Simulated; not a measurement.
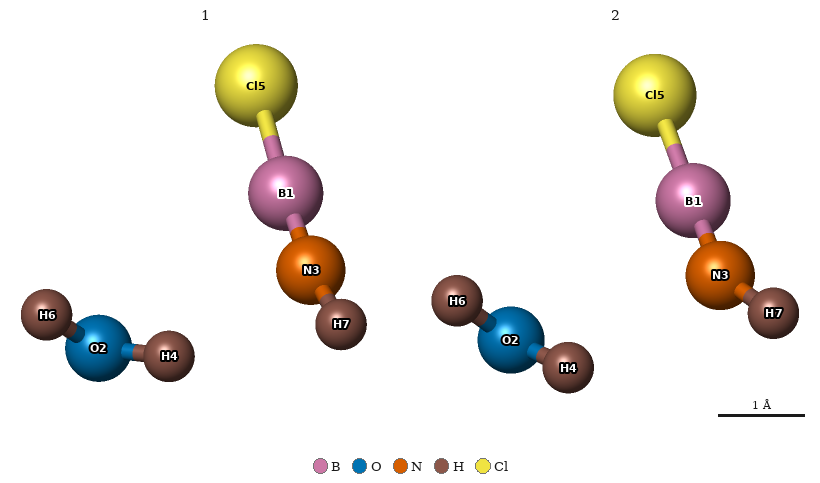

Two geometries of BNH₃OCl, drawn at one scale. One is the start of a relaxation, the other its converged end. The picture is a ball-and-stick view, seen at a tilt.

These are results of RKS PBE/def2-SVP, not measurements. (no spin polarisation; force threshold 0.03 eV/Å; at most 50 steps)

Q: Which one is relaxed?

A: Structure 1 is the relaxed one. The run was meant to prepare an end point of a later path (reaction) calculation, from a guessed geometry; whether the relaxed structure still is that end point isn't judged here. H7 moves most after the best rigid fit: 0.29 Å. By element the largest moves are H 0.29 Å, Cl 0.18 Å, O 0.12 Å, B 0.10 Å, N 0.09 Å. Near-neighbour distances that change, for instance: B1–N3 1.265 → 1.258 Å, O2–H4 0.976 → 0.980 Å. Among the angles between lasting bonds that change: B1–N3–H7 154.3° → 171.5°. Over 10 accepted moves (13 points after the start) the energy falls by 0.039 eV. Largest force component: 0.16 eV/Å at the start, 0.022 eV/Å at the end. The line search rejected the trial steps at points 1, 7, 10 of the run, counted from 0.

Limits of the set-up: the start holds two separate molecules, 2.3 Å apart at their closest, whose relative position is a soft coordinate and is computed without a dispersion correction.

Timing: the PBE/def2-SVP relaxation behind this (7 atoms in its input) took 16 s (wall time) on 2 threads of Arm Neoverse V2, with a peak memory of 0.16 GiB. The command was `dft run input.yaml --threads 2 --pin off --max-ram 3072MiB --backend cpu --events-out ev --progress --plain --runs-dir out`. The host was shared, so the time is rough. The program was a development build.
